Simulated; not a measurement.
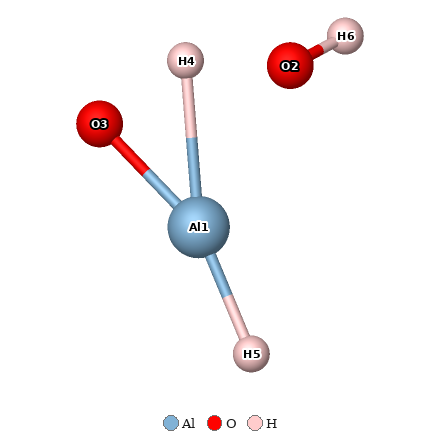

The system is the reacting system AlH3O2; the picture shows the reference structure. The first coordinate is: distance O2–H4 (bond that forms); the second: distance O3–H4 (bond that breaks). Relaxed at each point: all other coordinates. The scan uses a 10 × 10 grid. Points are written as (first, second). All energies are given in kcal/mol relative to the lowest grid point. The reference is spin-restricted, so regions where a bond is pulled apart into radicals lie too high. The calculation used RKS PBE0-D4/def2-SVP.

Its coordinates:

```xyz
6

Al   -0.9262    0.1968   -0.3161
O     1.1945    0.2969    0.1770
O    -0.4275   -1.3704   -0.5351
H     0.6682   -0.8221   -0.1589
H    -1.9117    1.4111   -0.2864
H     1.4028    0.2876    1.1194
```

Range: distance O2–H4 (bond that forms) from 0.873 to 2.673 Å; distance O3–H4 (bond that breaks) from 0.873 to 2.373 Å.

> What landscape does the calculation give?

The lowest grid point is at (2.673 Å, 0.969 Å). It lies at the edge of the scanned range, so the true minimum may lie outside. Some other grid points that lie below all their computed neighbours, which need not make them true minima: (0.988 Å, 1.777 Å) (59 kcal/mol higher). The highest grid point, (0.873 Å, 0.873 Å), lies 205 kcal/mol above the lowest.

| second ↓, first → | 0.873 | 0.988 | 1.148 | 1.329 | 1.526 | 1.736 | 1.957 | 2.188 | 2.427 | 2.673 |
| --- | --- | --- | --- | --- | --- | --- | --- | --- | --- | --- |
| 2.373 | 68 | 61 | 71 | 91 | 110 | 124 | 134 | 139 | 141 | 143 |
| 2.168 | 69 | 60 | 69 | 86 | 103 | 115 | 123 | 127 | 129 | 130 |
| 1.969 | 70 | 59 | 66 | 80 | 94 | 104 | 109 | 112 | 113 | 114 |
| 1.777 | 71 | 59 | 62 | 73 | 83 | 90 | 93 | 95 | 95 | 95 |
| 1.592 | 75 | 60 | 59 | 64 | 70 | 73 | 74 | 74 | 74 | 74 |
| 1.417 | 83 | 64 | 55 | 54 | 55 | 54 | 53 | 52 | 51 | 51 |
| 1.253 | 98 | 70 | 53 | 45 | 40 | 36 | 33 | 30 | 29 | 28 |
| 1.102 | 122 | 84 | 56 | 39 | 29 | 22 | 16 | 13 | 10 | 9 |
| 0.969 | 160 | 109 | 69 | 43 | 28 | 17 | 11 | 6 | 2 | 0 |
| 0.873 | 205 | 142 | 91 | 59 | 39 | 27 | 19 | 13 | 9 | 6 |

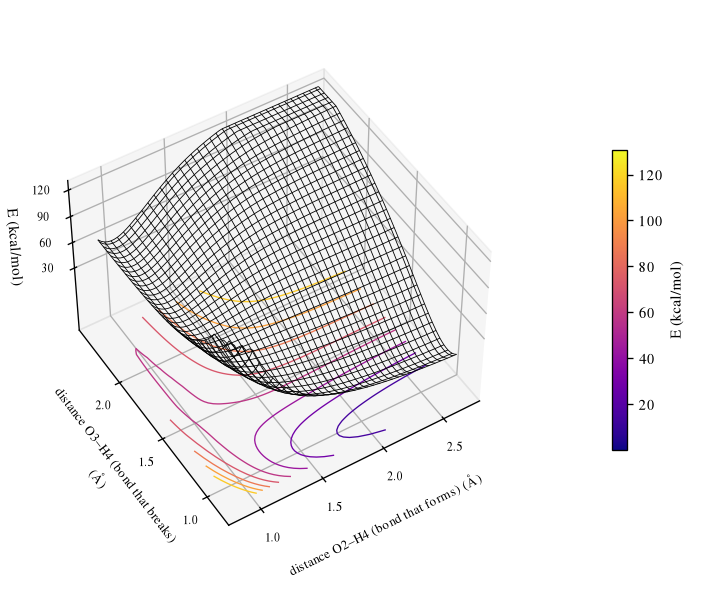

Drawn: a relief with its contours projected below, any walls above the top of the colour scale cut off. Between grid points the surface is interpolated.

Time for the 100 points that were run: 14 min on 1 thread of Intel(R) Xeon(R) 6975P-C (Granite Rapids) (shared host).
